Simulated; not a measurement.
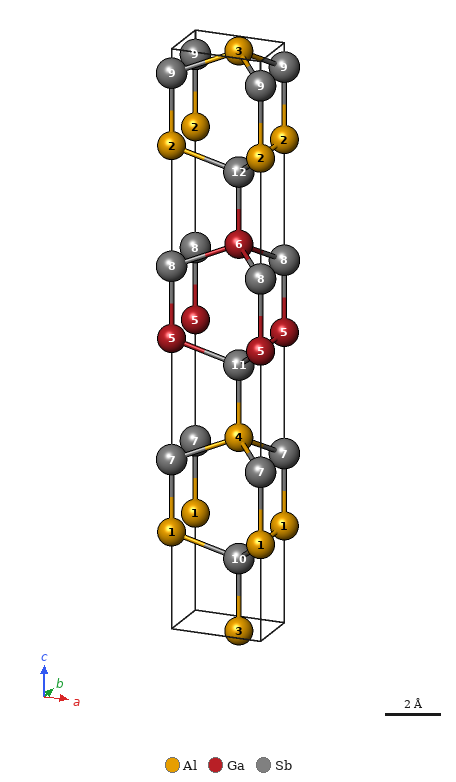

Fig. 1: The structure as given in the input (ball-and-stick view of the cell of the calculation, seen slightly off an axis; atoms are numbered from 1 in the order of the input). An atom can appear more than once, as a periodic image.

# Al2GaSb3: single-point calculation (part 1 of 2)

- system: Al2GaSb3 (P3m1, 12 atoms in the cell)
- method: DFT, PBE, plane waves, PAW, spin-polarised

The structure was made by a generator, so it may or may not be a known phase. Figures and captions count atoms from 1; the log counts them from 0 in places.

**Log**
```
Engine: dft, x86_64-unknown-linux-gnu
Pseudopotentials: kind: paw
Pseudopotential: Al, paw, valence charge 3, recommended cutoff 420 eV (normal), Al.paw
Pseudopotential: Ga, paw, valence charge 13, recommended cutoff 420 eV (normal), Ga.paw
Pseudopotential: Sb, paw, valence charge 15, recommended cutoff 420 eV (normal), Sb.paw
Functional definition: PBE
  parameter kappa = 0.804
  parameter beta = 0.06672455060314922
  exchange = pbe_x(kappa = kappa, mu = beta*pi^2/3)
  correlation = pbe_c(beta = beta)
Crystal: 12 atoms, lattice volume = 361.005 Å³
Basis set: ecut = 420 eV, 7099 PW (Γ), exchange–correlation on 60×60×300 points (8 copies of the dense FFT grid, shifted against one another)
Bands: 98, of which v1, the nominal top of the filled ones, is band 64 counted from 1 (63 counted from 0)
Symmetry: 6 space group operations
Space group: P3m1 (ITA 156), of the structure as read, at distance tolerance 7.1e-5 Å
Magnetic group: BNS 156.49 (UNI 1279), of the structure as read, at distance tolerance 7.1e-5 Å
k-points: 38 of 288 (time reversal used)
Non-local potential: Al, projectors of the file, l = 0: 2, l = 1: 2, l = 2: 1
Non-local potential: Ga, projectors of the file, l = 0: 2, l = 1: 2, l = 2: 3, l = 3: 1
Non-local potential: Sb, projectors of the file, l = 0: 2, l = 1: 2, l = 2: 2, l = 3: 2
PAW form: soft (Blöchl's): semilocal exchange-correlation on the pseudo side does not see the compensation charge
PAW one-centre angular grid: Al, 110 points (default); XC on 64 Gauss nodes
PAW one-centre angular grid: Ga, 590 points (default); XC on 64 Gauss nodes
PAW one-centre angular grid: Sb, 590 points (default); XC on 64 Gauss nodes
Initial density: superposition of atomic densities (chi_scale 0.1, normalization cell)
Starting moments: Σ|m| = 34.5 μB on 12 of 12 sites
Initial wavefunctions: pseudopotential atomic-orbital guess
Functional: x = pbe(κ = 0.804, μ = 0.2195149727645171), c = pbe(β = 0.06672455060314922)
iter 1 solved again at ethr=2.15e-3 eV; its pass at ethr=3.10e-3 eV (dr2=2.75e0 eV) is discarded
SCF iter   1: F=—  HF=-48610.709909 eV  |F-HF|=—  |Δ(HF+E_count)|=         —  Δρ=1.72e-1 (↑1.72e-1 ↓1.72e-1)  dr2=2.73e0  dr2_m=9.76e1  M=-0.027 μB ∫|m|=2.730 μB  β_m=0.30  ethr=2.15e-3  ⟨swp⟩=3.2  Hψ=45897  notcnv=0
SCF iter   2: F=—  HF=-48617.473321 eV  |F-HF|=—  |Δ(HF+E_count)|=    6.76e0  Δρ=1.22e-1 (↑1.22e-1 ↓1.21e-1)  dr2=1.15e0  dr2_m=4.87e1  M=-0.016 μB ∫|m|=2.146 μB  β_m=0.30  ethr=2.14e-3  ⟨swp⟩=3.6  Hψ=11830  notcnv=0  defer=23
SCF iter   3: F=—  HF=-48621.161098 eV  |F-HF|=—  |Δ(HF+E_count)|=    3.69e0  Δρ=8.57e-2 (↑8.56e-2 ↓8.57e-2)  dr2=2.01e0  dr2_m=2.42e1  M=-0.038 μB ∫|m|=1.697 μB  β_m=0.30  ethr=8.96e-4  ⟨swp⟩=2.6  Hψ=12321  notcnv=0  defer=1735
SCF iter   4: F=—  HF=-48622.859094 eV  |F-HF|=—  |Δ(HF+E_count)|=    1.70e0  Δρ=6.05e-2 (↑6.05e-2 ↓6.04e-2)  dr2=2.13e-1  dr2_m=1.21e1  M=-0.003 μB ∫|m|=1.311 μB  β_m=0.30  ethr=8.96e-4  ⟨swp⟩=2.6  Hψ=14590  notcnv=0  defer=1995
SCF iter   5: F=—  HF=-48623.814759 eV  |F-HF|=—  |Δ(HF+E_count)|=   9.56e-1  Δρ=4.27e-2 (↑4.27e-2 ↓4.26e-2)  dr2=2.57e-2  dr2_m=6.03e0  M=-0.002 μB ∫|m|=1.031 μB  β_m=0.30  ethr=1.66e-4  ⟨swp⟩=2.0  Hψ=7992  notcnv=0  defer=2007
SCF iter   6: F=—  HF=-48624.322669 eV  |F-HF|=—  |Δ(HF+E_count)|=   5.08e-1  Δρ=3.02e-2 (↑3.02e-2 ↓3.01e-2)  dr2=2.29e-3  dr2_m=3.00e0  M=-0.000 μB ∫|m|=0.808 μB  β_m=0.30  ethr=2.01e-5  ⟨swp⟩=2.0  Hψ=9718  notcnv=0  defer=2014
SCF iter   7: F=—  HF=-48624.593342 eV  |F-HF|=—  |Δ(HF+E_count)|=   2.71e-1  Δρ=2.13e-2 (↑2.13e-2 ↓2.13e-2)  dr2=3.28e-3  dr2_m=1.50e0  M=-0.000 μB ∫|m|=0.636 μB  β_m=0.30  ethr=1.79e-6  ⟨swp⟩=3.3  Hψ=11463  notcnv=0  defer=2021
SCF iter   8: F=—  HF=-48624.737801 eV  |F-HF|=—  |Δ(HF+E_count)|=   1.44e-1  Δρ=1.50e-2 (↑1.50e-2 ↓1.50e-2)  dr2=3.34e-4  dr2_m=7.48e-1  M=-0.000 μB ∫|m|=0.503 μB  β_m=0.30  ethr=1.79e-6  ⟨swp⟩=2.6  Hψ=8361  notcnv=0  defer=2021
Mixer restart at iter 8: flushing history
spin-set hold released at iteration 8 (site moments contracting): the magnetisation degrees of freedom join the quasi-Newton model from the next iteration; the mixer history was flushed
SCF iter   9: F=—  HF=-48624.816189 eV  |F-HF|=—  |Δ(HF+E_count)|=   7.84e-2  Δρ=1.06e-2 (↑1.06e-2 ↓1.06e-2)  dr2=9.01e-4  dr2_m=3.74e-1  M=-0.000 μB ∫|m|=0.398 μB  β_m=0.65  ethr=2.61e-7  ⟨swp⟩=3.4  Hψ=12195  notcnv=0  defer=2021
SCF iter  10: F=—  HF=-48624.963471 eV  |F-HF|=—  |Δ(HF+E_count)|=   1.47e-1  Δρ=1.05e-3 (↑1.02e-3 ↓1.05e-3)  dr2=4.99e-1  dr2_m=4.90e-4  M=0.000 μB ∫|m|=0.085 μB  β_m=0.39  ethr=2.61e-7  ⟨swp⟩=4.3  Hψ=16019  notcnv=0  defer=2019
SCF iter  11: F=—  HF=-48624.911696 eV  |F-HF|=—  |Δ(HF+E_count)|=   5.18e-2  Δρ=4.79e-4 (↑4.71e-4 ↓4.79e-4)  dr2=2.28e-4  dr2_m=7.44e-4  M=-0.000 μB ∫|m|=0.102 μB  β_m=0.69  ethr=2.61e-7  ⟨swp⟩=3.0  Hψ=15014  notcnv=0  defer=2030
SCF iter  12: F=—  HF=-48624.913919 eV  |F-HF|=—  |Δ(HF+E_count)|=   2.22e-3  Δρ=2.53e-4 (↑2.53e-4 ↓2.37e-4)  dr2=1.57e-4  dr2_m=1.97e-4  M=-0.000 μB ∫|m|=0.054 μB  β_m=0.85  ethr=1.78e-7  ⟨swp⟩=3.2  Hψ=10908  notcnv=0  defer=2030
SCF iter  13: F=—  HF=-48624.915520 eV  |F-HF|=—  |Δ(HF+E_count)|=   1.60e-3  Δρ=1.75e-4 (↑1.54e-4 ↓1.75e-4)  dr2=7.06e-3  dr2_m=1.59e-5  M=-0.000 μB ∫|m|=0.016 μB  β_m=0.53  ethr=1.23e-7  ⟨swp⟩=3.1  Hψ=11162  notcnv=0  defer=2030  recentre
SCF iter  14: F=—  HF=-48624.914784 eV  |F-HF|=—  |Δ(HF+E_count)|=   7.37e-4  Δρ=6.63e-5 (↑5.37e-5 ↓6.63e-5)  dr2=6.72e-4  dr2_m=5.89e-6  M=-0.000 μB ∫|m|=0.010 μB  β_m=0.36  ethr=1.23e-7  ⟨swp⟩=2.6  Hψ=10073  notcnv=0  defer=2030
SCF iter  15: F=—  HF=-48624.914721 eV  |F-HF|=—  |Δ(HF+E_count)|=   6.29e-5  Δρ=2.96e-5 (↑2.96e-5 ↓2.89e-5)  dr2=1.51e-6  dr2_m=2.80e-6  M=-0.000 μB ∫|m|=0.006 μB  β_m=0.58  ethr=1.23e-7  ⟨swp⟩=2.0  Hψ=6712  notcnv=0  defer=2030
SCF iter  16: F=—  HF=-48624.913722 eV  |F-HF|=—  |Δ(HF+E_count)|=   9.98e-4  Δρ=1.53e-5 (↑1.50e-5 ↓1.53e-5)  dr2=2.53e-5  dr2_m=2.77e-7  M=-0.000 μB ∫|m|=0.002 μB  β_m=0.58  ethr=1.18e-9  ⟨swp⟩=2.9  Hψ=12944  notcnv=0  defer=2030
SCF iter  17: F=—  HF=-48624.913719 eV  |F-HF|=—  |Δ(HF+E_count)|=   3.18e-6  Δρ=4.47e-6 (↑4.47e-6 ↓3.26e-6)  dr2=2.13e-7  dr2_m=2.56e-8  M=-0.000 μB ∫|m|=0.000 μB  β_m=0.52  ethr=1.18e-9  ⟨swp⟩=2.7  Hψ=10058  notcnv=0  defer=2030
SCF iter  18: F=—  HF=-48624.913719 eV  |F-HF|=—  |Δ(HF+E_count)|=   3.68e-8  Δρ=2.26e-6 (↑2.26e-6 ↓1.68e-6)  dr2=1.37e-8  dr2_m=9.46e-9  M=-0.000 μB ∫|m|=0.000 μB  β_m=0.57  ethr=7.81e-11  ⟨swp⟩=14.7  Hψ=46710  notcnv=0
SCF iter  19: F=—  HF=-48624.913719 eV  |F-HF|=—  |Δ(HF+E_count)|=   3.85e-8  Δρ=1.15e-6 (↑1.15e-6 ↓9.86e-7)  dr2=2.92e-8  dr2_m=2.82e-9  M=-0.000 μB ∫|m|=0.000 μB  β_m=0.52  ethr=1.07e-11  ⟨swp⟩=3.7  Hψ=15857  notcnv=0
SCF iter  20: F=—  HF=-48624.913719 eV  |F-HF|=—  |Δ(HF+E_count)|=   1.37e-8  Δρ=9.29e-7 (↑9.29e-7 ↓7.21e-7)  dr2=9.11e-8  dr2_m=1.37e-9  M=-0.000 μB ∫|m|=0.000 μB  β_m=0.36  ethr=1.07e-11  ⟨swp⟩=3.4  Hψ=15252  notcnv=0  recentre
SCF iter  21: F=—  HF=-48624.913719 eV  |F-HF|=—  |Δ(HF+E_count)|=   6.53e-9  Δρ=6.42e-7 (↑6.42e-7 ↓5.56e-7)  dr2=1.95e-8  dr2_m=9.66e-10  M=-0.000 μB ∫|m|=0.000 μB  β_m=0.28  ethr=1.07e-11  ⟨swp⟩=3.0  Hψ=13747  notcnv=0
SCF iter  22: F=—  HF=-48624.913719 eV  |F-HF|=—  |Δ(HF+E_count)|=   1.60e-9  Δρ=2.93e-7 (↑2.66e-7 ↓2.93e-7)  dr2=3.34e-10  dr2_m=2.47e-10  M=-0.000 μB ∫|m|=0.000 μB  β_m=0.36  ethr=1.07e-11  ⟨swp⟩=3.1  Hψ=13605  notcnv=0
SCF iter  23: F=-48624.913719 eV  HF=-48624.913719 eV  |F-HF|=2.11e-10  |Δ(HF+E_count)|=  9.39e-10  Δρ=1.16e-7 (↑9.94e-8 ↓1.16e-7)  dr2=3.49e-10  dr2_m=3.19e-11  M=-0.000 μB ∫|m|=0.000 μB  ethr=1.00e-12  ⟨swp⟩=2.3  Hψ=11533  notcnv=0
SCF 1 converged in 23 iterations: F = -48624.913719 eV  dr2 = 3.49e-10
  greatest PAW one-centre occupation: 0.995 electrons in one spin orbital (limit 2), on the Sb atom at site 7 (counted from 0), in its partial waves of l = 2
```

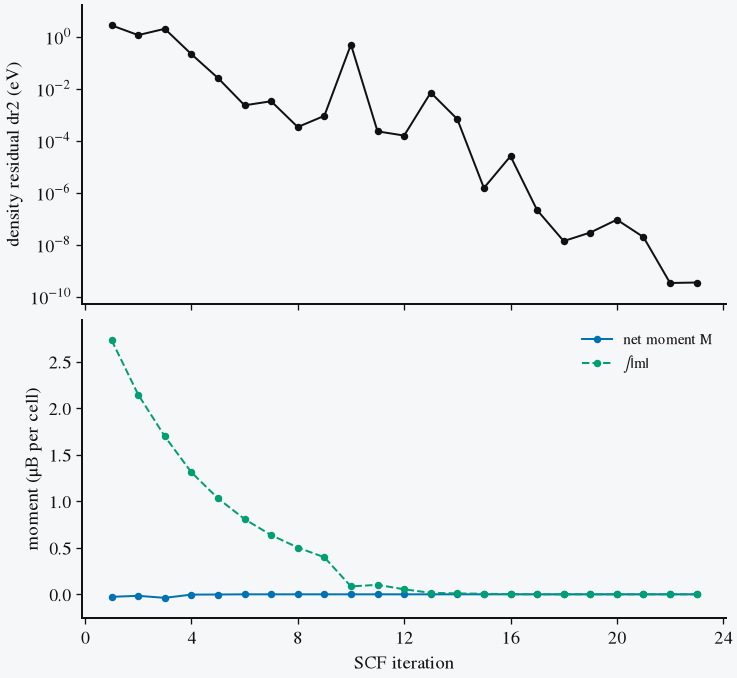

Fig. 2: Convergence of the self-consistent field: density residual dr2 and magnetic moment against the SCF iteration. The residual falls unevenly and jumps up by a factor of two or more 6 times on the way down. The net moment stays at 0.0 μB per cell, and ∫|m| falls to zero.

```
WARN: the starting moments were not kept: the SCF closed with an absolute magnetisation of 1.9e-5 μB, where they sum to 34.5 μB in size (12 sites). That is at most 0.1 of that sum. Measured as dr2_m measures the in/out step, that magnetisation stands 7.2e-12 eV from none, at or under the dr2_threshold of 1.0e-7 eV: it is no larger than a step whose dr2_m would equal this threshold. The system may hold no moment; this SCF shows only that its start led to no more than that. To try another start: raise the starting moments (crystal.atoms[].spin, magnetization.per_species, magnetization.initial_magnetization, or on a non-collinear deck that types none of these the spinor_matrix: blocks that start its atoms; where the total moment is fixed, keep their sum and leave initial_magnetization as it is; typed ones take the place of any that the run laid by itself, positive ones on a crystal's lanthanoids without a Hubbard term where scf.initial_density.shell_occupations: [] is typed) or, if the notice of its spin-set hold's release reads "site moments contracting" or "site moments show no strong build", lengthen the hold (scf.mixing.spin_hold: { on: { confirm: 4 } }). Each may lead to a state that holds a moment. A second SCF, from the converged charge density, with the starting moments and any scf.initial_density.shell_occupations laid on it anew, would have followed, and was not run: the deck does not ask for one (magnetization.retry_lost_moments is false, the default). To let it run, set magnetization.retry_lost_moments: true and run the deck again, where that key's refused combinations let it; where memory then withholds it, that run's warning says so.
SCF converged after 23 iterations
Magnetization: -0.0000 μB (64.0000 up, 64.0000 down)
Absolute magnetization: 0.0000 μB (∫|ρ↑−ρ↓|, with the PAW one-centre terms)
Spin contamination: 0.0000 ħ² per cell (⟨S²⟩ above its minimum at these occupations)
Per-site moments (μB) at R_I (Å): [(-9.539710304853459e-9, 1.1100596627720483), (-8.382248395404884e-7, 1.1092356809532908), (2.3776415731942957e-7, 1.1101323280609208), (-3.701974807142683e-7, 1.1098660681823989), (-1.1457911252889454e-8, 1.1100172916414952), (-2.3652046331977023e-7, 1.1091694866473487), (1.1705854705227546e-7, 1.1098660681823989), (4.2239235211306666e-8, 1.1091694866473487), (-7.233206056900604e-7, 1.1101323280609208), (6.458567012995513e-7, 1.1100596627720483), (-2.0024685658684352e-7, 1.1100172916414952), (1.3928135924678413e-6, 1.1092356809532908)]
Free energy (F): -48624.913719 eV
Harris-Foulkes:  -48624.913719 eV  (|F-HF|=2.11e-10)
Internal energy: -48624.913704 eV  (E = F + TS)
```

The run behind this (12 atoms in its input) took 2 min of wall time on 4 threads of Intel Xeon 6975P-C (Granite Rapids), with a peak memory of 2.3 GiB. The command was `dft run input.yaml --threads 4 --pin off --max-ram 8192MiB --backend cpu --events-out ev --progress --plain --runs-dir out`. The host was shared, and the program was a development build.
